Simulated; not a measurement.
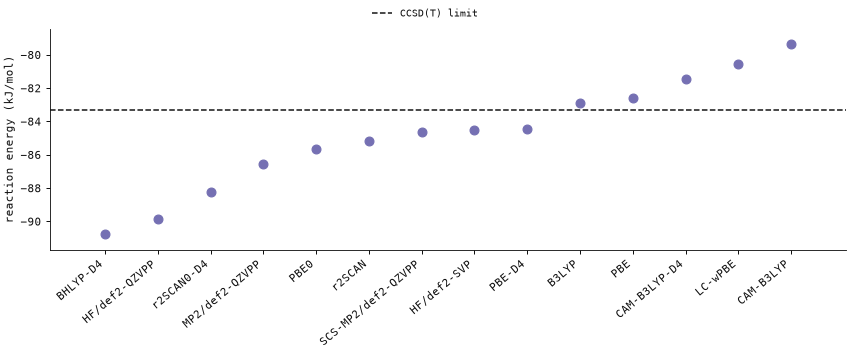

Electronic reaction energy of CH₅ClGe (Cl[CH2][GeH3]) + GeH₄Se ([GeH3][SeH]) → Ge₂H₆Se ([GeH3][Se][GeH3]) + CH₃Cl (CCl) (SMILES in brackets) at several levels (functionals in def2-TZVPP unless a basis is named), isolated molecules at PBE0-D4 triple-zeta geometries, minima by their frequencies, no zero-point or thermal terms. The line is frozen-core CCSD(T) at the basis limit (MP2 extrapolated from triple and quadruple zeta, plus CCSD(T) less MP2 in a smaller set). No dispersion term is added to PBE0, r2SCAN, B3LYP, PBE, LC-wPBE and CAM-B3LYP. The distance of MP2/def2-QZVPP, SCS-MP2/def2-QZVPP and HF/def2-SVP to the limit includes basis error.

**What do zero-point energy and temperature add?**

Zero-point change 8.2 kJ/mol; at 298.15 K and 1 bar the CCSD(T) limit plus thermal terms gives an enthalpy of reaction of −73.8 and a free energy of −72.2 kJ/mol (harmonic PBE0-D4 modes, ideal gas).

**Give the values.**

| level | kJ/mol | less CCSD(T) limit |
| --- | --- | --- |
| BHLYP-D4 | −90.8 | −7.5 |
| HF/def2-QZVPP | −89.9 | −6.6 |
| r2SCAN0-D4 | −88.2 | −4.9 |
| MP2/def2-QZVPP | −86.5 | −3.2 |
| PBE0 | −85.6 | −2.3 |
| r2SCAN | −85.2 | −1.8 |
| SCS-MP2/def2-QZVPP | −84.6 | −1.3 |
| HF/def2-SVP | −84.5 | −1.2 |
| PBE-D4 | −84.4 | −1.1 |
| B3LYP | −82.9 | 0.4 |
| PBE | −82.6 | 0.7 |
| CAM-B3LYP-D4 | −81.5 | 1.9 |
| LC-wPBE | −80.6 | 2.7 |
| CAM-B3LYP | −79.4 | 3.9 |
| CCSD(T) limit | −83.3 | 0.0 |

Known limits of this run: no scalar relativity up to krypton; outer-core shells are correlated without core-valence functions, which makes the correlated values less sure.
